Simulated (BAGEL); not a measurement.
# One shape, several levels: [Li2H2]+ ((LiH)2 ring)

We compute a comparison of 5 runs (UHF/STO-3G, ROHF/6-31G*, ROHF/cc-pVTZ, UHF/cc-pVTZ, CASPT2(3,10)/6-31G*) of [Li2H2]+ ((LiH)2 ring). 

The results are computed with BAGEL 1.2.2.

### Step 1. The molecule

The species is [Li2H2]+ (4 atoms), meant as a doublet with charge +1. The shape comes from GFN2-xTB, which is rough for such elements, and wasn't checked as a minimum. That shape belongs to the parent species and isn't relaxed for this state.

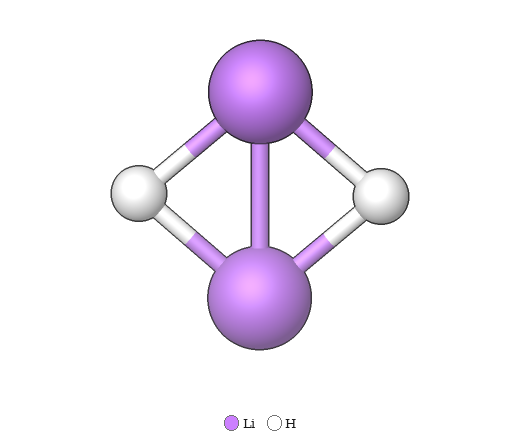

The structure, seen from a chosen angle (lithium purple, hydrogen white).

### Step 2. A single-point energy at UHF/STO-3G (density fitting with qzvpp-jkfit) (run 1)

hf.json

```json
{ "bagel": [

{
  "title": "molecule",
  "basis": "sto-3g",
  "df_basis": "qzvpp-jkfit",
  "angstrom": "true",
  "geometry": [
    { "atom": "Li", "xyz": [    0.748450,    0.467780,   -0.657020 ] },
    { "atom": "H", "xyz": [   -0.711410,    1.057560,   -0.059410 ] },
    { "atom": "Li", "xyz": [   -0.748660,   -0.467860,    0.656490 ] },
    { "atom": "H", "xyz": [    0.711620,   -1.057470,    0.059940 ] }
  ]
},
{ "title": "uhf", "charge": 1, "nopen": 1 },
{ "title": "print", "file": "orbitals.molden", "orbitals": "true" }

]}
```

Launch:

```console
$ BAGEL_NUM_THREADS=1 BAGEL hf.json > hf.out
```

Output:

```text
* using 1 threads per process

  ===============================================================
  ===============================================================

  *** Geometry ***

  { "atom" : "Li", "xyz" : [      1.414366,      0.883976,     -1.241588 ] },
  { "atom" : "H", "xyz" : [     -1.344370,      1.998499,     -0.112269 ] },
  { "atom" : "Li", "xyz" : [     -1.414762,     -0.884127,      1.240586 ] },
  { "atom" : "H", "xyz" : [      1.344767,     -1.998329,      0.113270 ] },

  Number of auxiliary basis functions:      138

  Since a DF basis is specified, we compute 2- and 3-index integrals:
    o Being stored without compression. Storage requirement is 0.000 GB

  Number of basis functions:       12
  Number of electrons      :        8

    * METHOD: MOLECULE                             0.01

  *** Open-shell HF ***

  === Nuclear Repulsion ===
     6.1407031289

      * DIIS with orbital gradients will be used.

  === UHF iteration (sto-3g) ===
      0        -15.48761639          0.04051849           0.00
      1        -15.51501137          0.01280423           0.00
      2        -15.51979894          0.00463505           0.00
      3        -15.52120627          0.00070529           0.00
      4        -15.52132281          0.00008968           0.00
      5        -15.52132450          0.00001135           0.00
      6        -15.52132457          0.00000312           0.00
      7        -15.52132457          0.00000189           0.00
      8        -15.52132457          0.00000183           0.00
      9        -15.52132457          0.00000098           0.00
     10        -15.52132457          0.00000005           0.00
     11        -15.52132457          0.00000002           0.00
     12        -15.52132457          0.00000001           0.00
    * SCF iteration converged.

    * S^2 (UHF) is 0.8107

    * Permanent dipole moment:
           (   -0.001138,     0.002314,     0.000700) a.u.

    * METHOD: UHF                                  0.03

    * METHOD: PRINT                                0.00

  ===============================================================
```

It took 0.16 s on 1 thread of Arm Neoverse V2, shared host.

### Step 3. A single-point energy at ROHF/6-31G(d) (density fitting with qzvpp-jkfit, spherical functions) (run 2)

calc.json

```json
{ "bagel" : [

{
  "title" : "molecule",
  "basis" : "6-31gs.json",
  "df_basis" : "qzvpp-jkfit",
  "angstrom" : true,
  "geometry" : [
    { "atom" : "Li", "xyz" : [       0.748450,       0.467780,      -0.657020 ] },
    { "atom" : "H", "xyz" : [      -0.711410,       1.057560,      -0.059410 ] },
    { "atom" : "Li", "xyz" : [      -0.748660,      -0.467860,       0.656490 ] },
    { "atom" : "H", "xyz" : [       0.711620,      -1.057470,       0.059940 ] }
  ]
},

{ "title" : "rohf", "charge" : 1, "nopen" : 1 },

{ "title" : "print", "file" : "orbitals.molden", "orbitals" : true }

]}
```

The basis set 6-31G* is read from a file made from the Basis Set Exchange's data (not shown).

Launch:

```console
$ BAGEL_NUM_THREADS=1 BAGEL calc.json > calc.out
```

Output:

```text
* using 1 threads per process

  ===============================================================
  ===============================================================

  *** Geometry ***

  { "atom" : "Li", "xyz" : [      1.414366,      0.883976,     -1.241588 ] },
  { "atom" : "H", "xyz" : [     -1.344370,      1.998499,     -0.112269 ] },
  { "atom" : "Li", "xyz" : [     -1.414762,     -0.884127,      1.240586 ] },
  { "atom" : "H", "xyz" : [      1.344767,     -1.998329,      0.113270 ] },

  Number of auxiliary basis functions:      138

  Since a DF basis is specified, we compute 2- and 3-index integrals:
    o Being stored without compression. Storage requirement is 0.001 GB

  Number of basis functions:       32
  Number of electrons      :        8

    * METHOD: MOLECULE                             0.02

  *** Open-shell HF ***

  === Nuclear Repulsion ===
     6.1407031289

      * DIIS with orbital gradients will be used.

  === ROHF iteration (6-31gs.json) ===
      0        -15.71643507          0.02108746           0.00
      1        -15.73017374          0.00568956           0.00
      2        -15.73150671          0.00173570           0.00
      3        -15.73167506          0.00006574           0.00
      4        -15.73172462          0.00002550           0.00
      5        -15.73172544          0.00001300           0.00
      6        -15.73172534          0.00000657           0.00
      7        -15.73172502          0.00000613           0.00
      8        -15.73172515          0.00000395           0.00
      9        -15.73172509          0.00000162           0.00
     10        -15.73172507          0.00000028           0.00
     11        -15.73172507          0.00000006           0.00
     12        -15.73172507          0.00000001           0.00
     13        -15.73172507          0.00000000           0.00
    * SCF iteration converged.

    * S^2 (ROHF) is 0.7500

    * Permanent dipole moment:
           (    0.000533,    -0.000102,     0.000854) a.u.

    * METHOD: ROHF                                 0.04

    * METHOD: PRINT                                0.00

  ===============================================================
```

It took 0.18 s on 1 thread of Arm Neoverse V2, shared host.

Runs 3 to 4 aren't shown in full; the table further down has their settings and results.

### Step 4. A single-point energy at CASPT2(3,10)/6-31G(d) (density fitting with qzvpp-jkfit, spherical functions) (run 5)

caspt2.json

```json
{ "bagel": [

{
  "title": "molecule",
  "basis": "6-31gs.json",
  "df_basis": "qzvpp-jkfit",
  "angstrom": true,
  "geometry": [
    { "atom": "Li", "xyz": [       0.748450,       0.467780,      -0.657020 ] },
    { "atom": "H", "xyz": [      -0.711410,       1.057560,      -0.059410 ] },
    { "atom": "Li", "xyz": [      -0.748660,      -0.467860,       0.656490 ] },
    { "atom": "H", "xyz": [       0.711620,      -1.057470,       0.059940 ] }
  ]
},

{
  "title": "hf",
  "charge": 2
},

{
  "title": "casscf",
  "nstate": 1,
  "nact": 10,
  "nclosed": 2,
  "charge": 1,
  "nspin": 1,
  "maxiter": 200,
  "natocc": true
},

{
  "title": "print",
  "file": "orbitals.molden",
  "orbitals": true
},

{
  "title": "smith",
  "method": "caspt2",
  "ms": true,
  "xms": true,
  "sssr": true,
  "shift": 0.0,
  "frozen": false
}

]}
```

The basis set 6-31G* is read from a file made from the Basis Set Exchange's data (not shown).

Launch:

```console
$ BAGEL_NUM_THREADS=1 BAGEL caspt2.json > caspt2.out
```

Output:

```text
* using 1 threads per process

  ===============================================================
  ===============================================================

  *** Geometry ***

  { "atom" : "Li", "xyz" : [      1.414366,      0.883976,     -1.241588 ] },
  { "atom" : "H", "xyz" : [     -1.344370,      1.998499,     -0.112269 ] },
  { "atom" : "Li", "xyz" : [     -1.414762,     -0.884127,      1.240586 ] },
  { "atom" : "H", "xyz" : [      1.344767,     -1.998329,      0.113270 ] },

  Number of auxiliary basis functions:      138

  Since a DF basis is specified, we compute 2- and 3-index integrals:
    o Being stored without compression. Storage requirement is 0.001 GB

  Number of basis functions:       32
  Number of electrons      :        8

[... 15 lines left out ...]
    * SCF iteration converged.
[... 1 line left out ...]
    * Permanent dipole moment:
[... 22 lines left out ...]
    * Second-order optimization converged. *
[... 11 lines left out ...]
     * ci vector, state   0, <S^2> = 0.7500
[... 7 lines left out ...]
    * METHOD: CASSCF                               0.42

    * METHOD: PRINT                                0.00

  === SMITH program ===

    * Approximate memory requirement for SMITH calulation per MPI process:
      o Storage requirement for T-amplitude, lambda, and residual is 0.00 GB
      o Storage requirement for MO integrals is 0.00 GB
    * Calculating and saving rdm4f

    * Zeroth order energy : state  0       -1.6741960506

    * CASPT2 iteration is performed using redundant basis

      ---- iteration ----

        0    -0.00267296     0.00094294      0.19
        1    -0.00270377     0.00012707      0.19
        2    -0.00270432     0.00001777      0.19
        3    -0.00270434     0.00000389      0.19
        4    -0.00270434     0.00000070      0.19

      -------------------

    * CASPT2 energy : state  0      -15.7793053790
        reference weight              0.9992748367

    * METHOD: SMITH                                4.58

  ===============================================================
```

Wall time 5.4 s (1 thread of Arm Neoverse V2, shared host); peak memory 0.14 GiB.

### Step 5. The series

```
run                                                                        level  iteration cap  active rule  energy (Eh)   ⟨S²⟩  wall time
  1                                UHF/STO-3G (density fitting with qzvpp-jkfit)              –            –   -15.521325  0.811     0.16 s
  2          ROHF/6-31G* (density fitting with qzvpp-jkfit, spherical functions)              –            –   -15.731725  0.750     0.18 s
  3                              ROHF/cc-pVTZ (density fitting with qzvpp-jkfit)              –            –   -15.748544  0.750     0.34 s
  4                               UHF/cc-pVTZ (density fitting with qzvpp-jkfit)              –            –   -15.761333  0.815     0.32 s
  5  CASPT2(3,10)/6-31G* (density fitting with qzvpp-jkfit, spherical functions)            200      valence   -15.779305      –      5.4 s
```

### Step 6. Results

| quantity | value |
| --- | --- |
| run 5: total energy | -15.77931 Eh |

What this shows: In run 1 the basis is minimal, so the values are rough. All runs together took 6.4 s, the longest 5.4 s.
